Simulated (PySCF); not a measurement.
## Electronic structure of CH$_{5}$FO$_{3}$Si$_{2}$ in real space

Input

```
{"job": {"kind": "nmr", "xc": "PBE0", "basis": "pcSseg-1", "pop": false}, "charge": 0, "multiplicity": 1}
O      1.449687     1.159762     0.633813
C      1.704086     0.220913    -0.179150
O      2.940640     0.213901    -0.444671
Si     0.399084    -0.977202    -0.874195
O     -0.998998    -0.526538    -0.215637
Si    -2.022333     0.338135     0.698319
F     -3.435915    -0.364964     0.424306
H      2.774673     1.237750     0.418474
H      0.710395    -2.324517    -0.411557
H      0.310031    -0.783177    -2.316644
H     -2.116947     1.682793     0.170632
H     -1.714403     0.123145     2.096312
```

Command:

```sh
OMP_NUM_THREADS=1 python ens_run.py task.json out
```

Geometry: GFN2-xTB; at this geometry the atoms fall into two loosely joined parts.

Level of theory: PBE0/pcSseg-1, SCF density, gas phase, non-relativistic (PySCF 2.14.0).

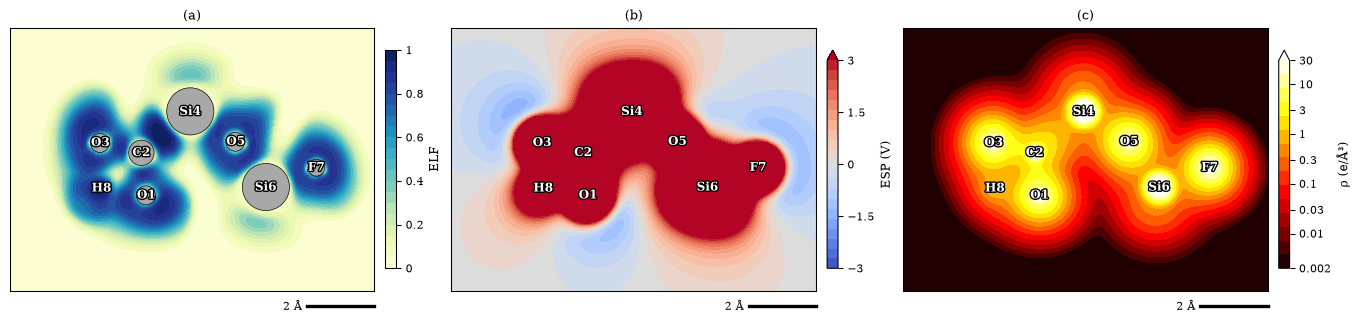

Figure 1. (a) electron localisation function; (b) electrostatic potential; (c) electron density on the plane of atoms O1, C2 and Si4. Grey discs cover the atomic cores in the ELF map.

Q: Interpret the plot.

A: The plane passes through O, C, Si, F and H nuclei. C–O (1.26 Å): the density is about 3 e/Å³ at the midpoint; the ELF peaks at about 0.90 between the atoms, as expected for a polar covalent bond. Si–F (1.60 Å): ρ is about 1.1 e/Å³ halfway; the ELF peaks at about 0.85 in the valence shell of F, 0.5 Å from its nucleus, and is about 0.50 at the midpoint. Si–O (1.61 Å): ρ at the midpoint is about 1.2 e/Å³; the ELF peaks at about 0.85 between the atoms; a polar covalent bond. C–Si (1.90 Å): the density is about 0.93 e/Å³ at the midpoint; the ELF peaks at about 1 between the atoms, as expected for localised, covalent bonding. The ELF also peaks beside F7, O5 and O3, away from the bonds: lone-pair regions. In this plane, outside the dense part of the molecule, the potential is most negative (−1.5 V) near O3.

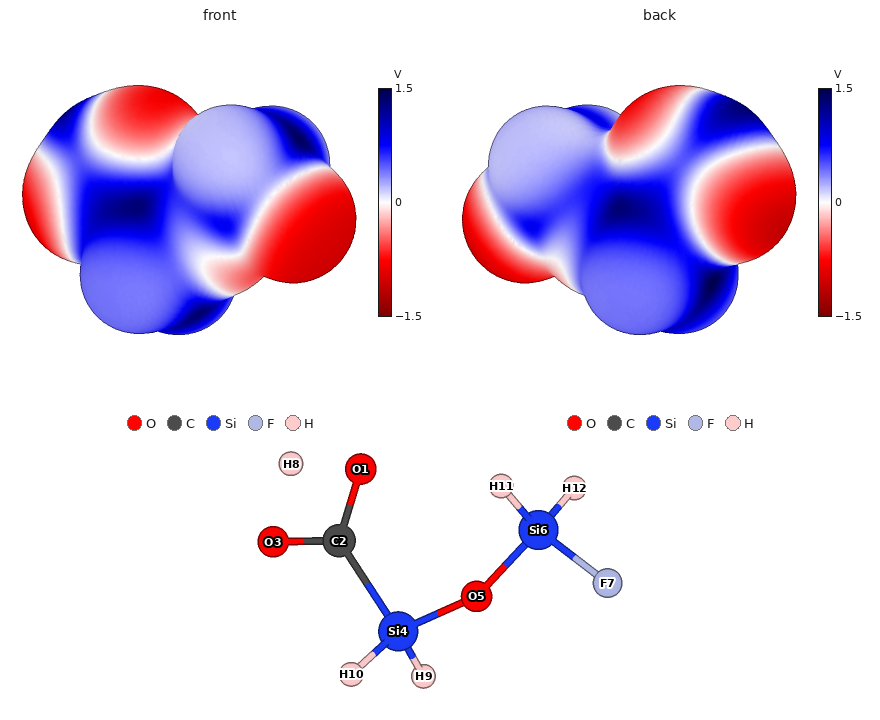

Figure 2. The electrostatic potential painted on the density surface at 0.001 e/bohr³, seen from the front and from behind; red is negative and blue positive. The bare structure is drawn below in the same view.

Q: Describe the electrostatic potential map.

A: The most negative region (about −1.0 V) lies over O3 and F7, the most positive (about +1.4 V) over Si4 and Si6.

Time and hardware: the PBE0/pcSseg-1 NMR shielding run behind this (12 atoms in its input) took 23 s (wall time) on one thread of Arm Neoverse V1, with a peak memory of 0.81 GiB. The host was shared with other jobs.
